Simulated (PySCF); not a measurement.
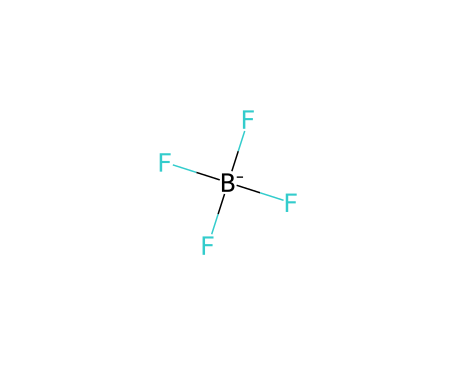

Figure made from data computed with PySCF.

State: charge −1, singlet.

**Write the SMILES.**

F[B-](F)(F)F

**Give the formula, hydrogens included.**

BF4, charge -1.

**An optimisation with PBE0-D3(BJ)/def2-SVP gave a structure of which point group?**

Td.

The PBE0-D3(BJ)/def2-SVP geometry optimisation behind this (5 atoms in its input) took 5 s of wall time on one thread (processor not recorded).
